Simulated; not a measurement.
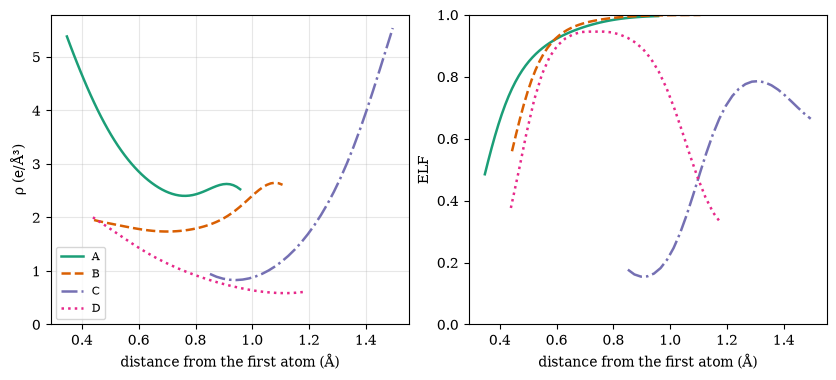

Figure. C2H7OSc (SMILES [CH3][Sc]([CH3])[OH]). Electron density and ELF along straight lines between neighbouring atoms. The curves leave out the atomic cores.

Geometry: PBE0-D4/def2-SVP.

Method: isolated molecule in a Gaussian basis; Kohn-Sham density functional theory, functional PBE0.

```
atom    x (Å)    y (Å)    z (Å)
   C   2.1009   0.4681  -0.8697
   C  -0.5928  -0.2926   1.6536
   O   2.6054  -1.7299   1.8205
  Sc   1.4669  -0.5735   0.9536
   H   2.9458   1.1614  -0.6941
   H   2.4394  -0.2257  -1.6626
   H   1.2758   1.0691  -1.2972
   H  -1.1610  -1.2411   1.6998
   H  -1.1551   0.3881   0.9863
   H  -0.6438   0.1401   2.6711
   H   3.1919  -2.3453   2.2607
```

Question: Which curve belongs to which contact (C–H, C–Sc, O–H and Sc–O)? The first atom named is at distance zero.

Answer: Curve A: O–H (0.96 Å): ρ is about 3.8 e/Å³ halfway; the ELF climbs to about 1 towards the hydrogen, as it does in any bond to H; a covalent bond by its length. Curve B: C–H (1.11 Å): ρ at the midpoint is about 1.8 e/Å³; the ELF climbs to about 1 towards the hydrogen (a covalent bond by its length). Curve C: Sc–O (1.84 Å): ρ at the midpoint is about 0.84 e/Å³; the ELF peaks at about 0.80 in the valence shell of O, 0.5 Å from its nucleus, and drops to about 0.15 between the two atoms. Curve D: C–Sc (2.19 Å): ρ is about 0.59 e/Å³ halfway; the ELF peaks at about 0.95 in the valence shell of C, 0.7 Å from its nucleus, and is about 0.45 at the midpoint.

Timing: the run behind this (11 atoms in its input) took 9 s of wall time on 2 threads of Arm Neoverse V2. Launch command: `dft run input.yaml --threads 2 --pin off --max-ram 5220MiB --events-out events.jsonl --progress --plain --runs-dir runs`. The host was shared with other jobs. The program was a development build.
